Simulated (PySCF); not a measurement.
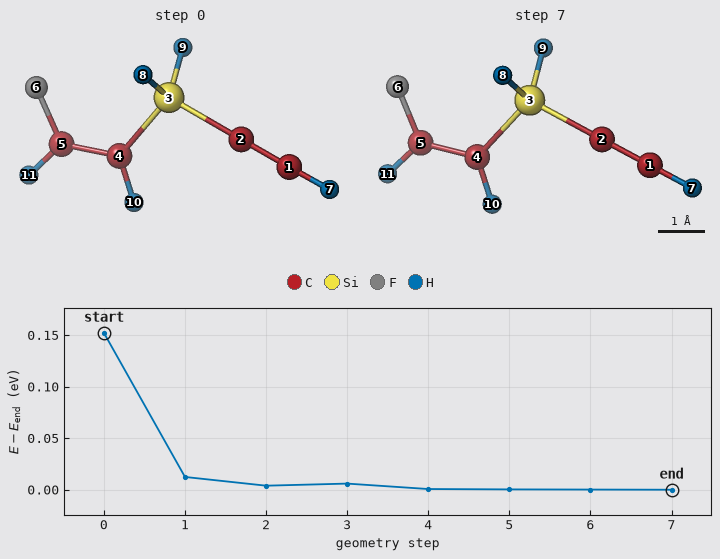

First and last geometry of a relaxation of C₄H₅FSi, with the history of the run. Style: ball-and-stick. Shown at a tilt.

The start comes from GFN2-xTB. Its atoms were then displaced at random by about 0.01 Å.

The calculation used PySCF, PBE0-D3(BJ)/def2-SVP geometry optimisation, gas phase. 

What do the curves and the structures tell?

Answer. It converged. The largest move after the best rigid fit is that of H7, 0.073 Å. Largest moves by element: H 0.073 Å, Si 0.062 Å, C 0.056 Å, F 0.030 Å. Some distances before and after: C1–H7 1.031 → 1.076 Å, Si3–H9 1.451 → 1.492 Å, C2–Si3 1.865 → 1.837 Å, C5–F6 1.360 → 1.333 Å. Bond angles that change, for instance: C2–Si3–C4 104.5° → 108.3°, H8–Si3–H9 111.3° → 108.5°, C5–C4–H10 114.1° → 116.7°. The energy falls by 0.152 eV in 7 geometry steps. Cost: 37 s on 1 thread of Arm Neoverse V1, on a shared host.

```csv
step,"E − E(0), eV"
0,0.0000
1,-0.1398
2,-0.1483
3,-0.1463
4,-0.1515
5,-0.1519
6,-0.1521
7,-0.1522
```
